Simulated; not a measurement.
# Twisted Janus MoSSe bilayer, 87.80° (78 atoms): atom by atom

Calculated values (Kohn-Sham DFT, PBE+D4, PAW (set soft_2, large core), plane waves; cutoff 420 eV, Γ point, gaussian smearing of 0.025 eV) for the geometry as built.

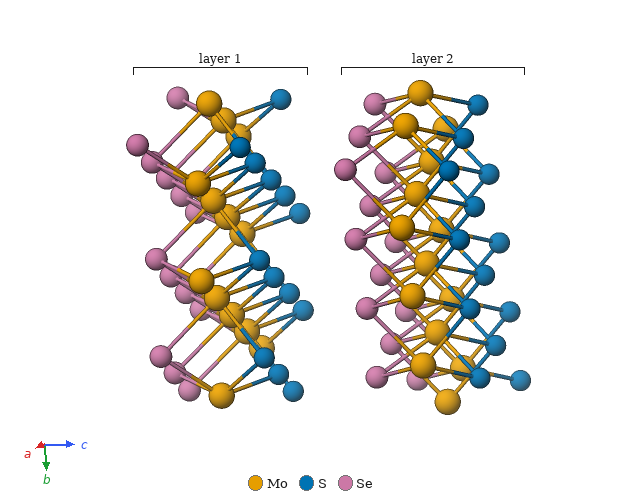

The structure (molybdenum orange, sulfur blue, selenium pink). Some periodic images of atoms are drawn too.

Cell vectors (Å):

```
11.610 0.000 0.000
-5.805 10.054 0.000
0.000 0.000 21.660
```

Positions (Å):

```
1 Mo 0.454 1.800 7.717
2 S 1.772 0.522 9.231
3 Se 1.757 0.516 6.009
4 Mo -0.453 4.891 7.701
5 S 0.881 3.593 9.230
6 Se 0.895 3.618 6.003
7 Mo -1.334 7.992 7.716
8 S -0.015 6.694 9.236
9 Se -0.009 6.708 6.008
10 Mo 3.569 1.046 7.706
11 S -0.886 9.798 9.231
12 Se -0.877 9.799 5.987
13 Mo 2.677 4.118 7.688
14 S 4.002 2.840 9.254
15 Se 4.003 2.826 6.006
16 Mo 1.791 7.227 7.704
17 S 3.134 5.937 9.221
18 Se 3.117 5.935 5.994
19 Mo 6.676 0.271 7.711
20 S 2.237 9.019 9.229
21 Se 2.220 9.014 5.989
22 Mo 5.810 3.356 7.714
23 S 7.157 2.059 9.220
24 Se 7.137 2.077 5.999
25 Mo 4.912 6.449 7.695
26 S 6.219 5.158 9.221
27 Se 6.238 5.155 5.997
28 Mo 4.013 9.552 7.713
29 S 5.352 8.250 9.238
30 Se 5.346 8.250 6.008
31 Mo 8.930 2.571 7.690
32 S 10.282 1.320 9.211
33 Se 10.253 1.289 5.997
34 Mo 8.031 5.670 7.672
35 S -2.231 4.388 9.233
36 Se -2.242 4.395 5.997
37 Mo -4.482 8.770 7.716
38 S -3.129 7.470 9.211
39 Se -3.125 7.479 6.016
40 Mo 4.851 8.470 14.134
41 S 5.298 6.658 15.663
42 Se 5.295 6.683 12.443
43 Mo 7.083 6.136 14.130
44 S 7.554 4.332 15.666
45 Se 7.527 4.352 12.424
46 Mo -3.632 9.247 14.134
47 S -3.187 7.441 15.663
48 Se -3.184 7.448 12.422
49 Mo 8.428 0.743 14.111
50 S 3.063 8.989 15.644
51 Se 3.062 9.000 12.425
52 Mo 9.322 3.833 14.129
53 S 9.755 2.012 15.663
54 Se 9.759 2.014 12.425
55 Mo -1.388 6.916 14.123
56 S -0.968 5.120 15.662
57 Se -0.960 5.124 12.428
58 Mo -0.486 10.034 14.118
59 S -0.061 8.231 15.678
60 Se -0.047 8.211 12.424
61 Mo -0.052 1.520 14.118
62 S -5.407 9.756 15.668
63 Se -5.418 9.756 12.455
64 Mo 0.848 4.597 14.125
65 S 1.286 2.807 15.668
66 Se 1.268 2.798 12.444
67 Mo 1.723 7.706 14.121
68 S 2.181 5.869 15.658
69 Se 2.181 5.889 12.431
70 Mo 3.071 2.294 14.140
71 S 3.513 0.481 15.649
72 Se 3.528 0.486 12.432
73 Mo 3.965 5.382 14.121
74 S 4.427 3.558 15.678
75 Se 4.425 3.571 12.433
76 Mo 6.221 3.036 14.144
77 S 6.650 1.257 15.659
78 Se 6.644 1.244 12.416
```

**Question.** What force acts on each atom, and what charge does it carry?

Columns: atom, q, fx, fy, fz (forces in eV/Å, q the Löwdin charge in e).

```
1 0.30 -0.343 0.263 -0.551
2 -0.07 0.229 -0.073 0.220
3 -0.04 0.296 -0.057 -0.099
4 0.31 0.050 0.098 0.065
5 -0.07 0.125 0.327 -0.046
6 -0.04 -0.118 -0.175 -0.146
7 0.31 -0.118 0.214 -0.247
8 -0.08 0.231 -0.025 0.010
9 -0.04 0.093 -0.044 -0.078
10 0.31 -0.063 -0.485 0.003
11 -0.07 -0.198 0.094 0.180
12 -0.05 -0.314 0.002 0.182
13 0.30 -0.006 0.249 0.531
14 -0.07 0.086 -0.060 -0.362
15 -0.04 0.250 0.119 -0.145
16 0.31 -0.265 -0.248 0.091
17 -0.07 -0.016 -0.123 -0.058
18 -0.04 0.057 -0.035 -0.050
19 0.30 0.604 -0.272 -0.312
20 -0.07 -0.237 0.178 -0.039
21 -0.05 0.049 0.269 0.204
22 0.30 -0.482 -0.102 -0.109
23 -0.06 -0.025 0.151 0.141
24 -0.04 -0.030 -0.141 -0.086
25 0.30 -0.187 0.010 0.057
26 -0.07 0.391 0.108 0.103
27 -0.04 0.001 -0.043 -0.186
28 0.30 -0.006 -0.193 -0.224
29 -0.07 -0.090 0.020 0.077
30 -0.04 0.034 0.132 -0.125
31 0.30 -0.014 0.437 0.141
32 -0.05 -0.138 -0.342 0.262
33 -0.05 0.238 -0.025 -0.067
34 0.30 -0.130 -0.078 0.837
35 -0.08 -0.201 -0.090 -0.151
36 -0.04 0.128 -0.196 -0.217
37 0.30 0.179 -0.038 -0.166
38 -0.06 -0.050 -0.037 -0.060
39 -0.04 -0.017 0.204 -0.258
40 0.30 0.027 0.066 0.301
41 -0.07 0.011 0.029 -0.036
42 -0.04 0.059 -0.153 -0.355
43 0.31 0.087 0.279 0.185
44 -0.06 -0.118 0.112 -0.001
45 -0.05 0.127 -0.160 -0.052
46 0.31 0.207 -0.076 0.056
47 -0.07 0.070 -0.106 -0.159
48 -0.04 -0.010 -0.113 0.304
49 0.30 -0.123 -0.137 0.467
50 -0.06 -0.015 0.041 0.093
51 -0.04 0.210 -0.190 -0.066
52 0.31 -0.062 -0.194 0.023
53 -0.07 0.178 0.153 -0.173
54 -0.04 0.093 0.328 -0.104
55 0.31 -0.177 0.400 0.344
56 -0.07 0.303 -0.031 -0.108
57 -0.04 0.200 -0.120 -0.154
58 0.31 -0.254 -0.368 0.422
59 -0.08 0.051 -0.125 -0.379
60 -0.04 -0.124 0.100 -0.115
61 0.31 -0.215 -0.234 0.702
62 -0.07 -0.126 0.125 -0.102
63 -0.04 0.000 0.035 -0.472
64 0.30 -0.473 0.170 0.310
65 -0.07 -0.040 -0.071 -0.060
66 -0.03 0.325 -0.040 -0.325
67 0.31 0.087 -0.289 0.421
68 -0.07 -0.026 0.317 -0.096
69 -0.04 -0.108 0.051 -0.131
70 0.31 0.020 -0.101 -0.059
71 -0.07 0.136 0.025 0.057
72 -0.05 -0.145 0.053 -0.108
73 0.31 0.090 -0.281 0.460
74 -0.08 -0.034 0.187 -0.265
75 -0.05 0.028 0.043 0.139
76 0.31 -0.331 0.392 -0.262
77 -0.06 0.084 -0.202 0.082
78 -0.04 -0.007 0.089 -0.109
```

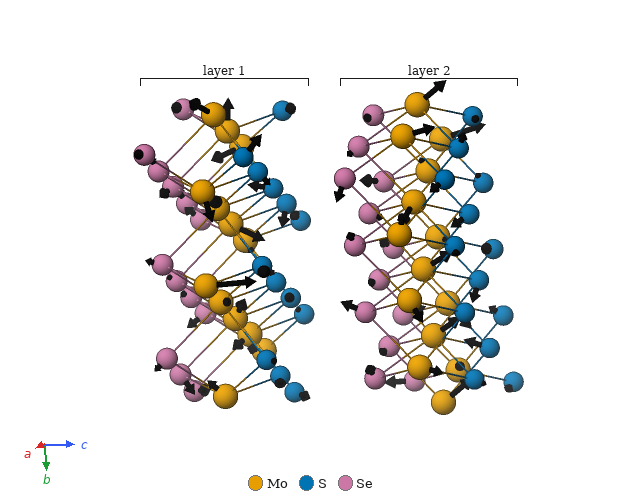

The forces as arrows, the longest 0.851 eV/Å. Some periodic images of atoms are drawn too.

Only the Γ point is sampled, in a cell whose shortest periodic width is 10 Å. The Löwdin charges lack the electrons that the projection spills, 0.065 e an atom on average.

The r.m.s. force component is 0.210 eV/Å; the longest force, 0.851 eV/Å, acts on Mo34.

The run (SCF and DOS, PBE+D4, MoSeS, 78 atoms, k-mesh 1×1×1, cutoff 420 eV) took 32 s on 4 threads of AMD EPYC 9R14 (Zen 4), shared host.

[Logs are printed without paths, hosts, clocks, repeated set-up lines and the standing remarks that a program may print on its own settings, such as how far it seeks lower states.]

[Hosts, paths, dates, database ids (printed as entryN), source tags and the programs' standing remarks are cut or masked in the printed files.]
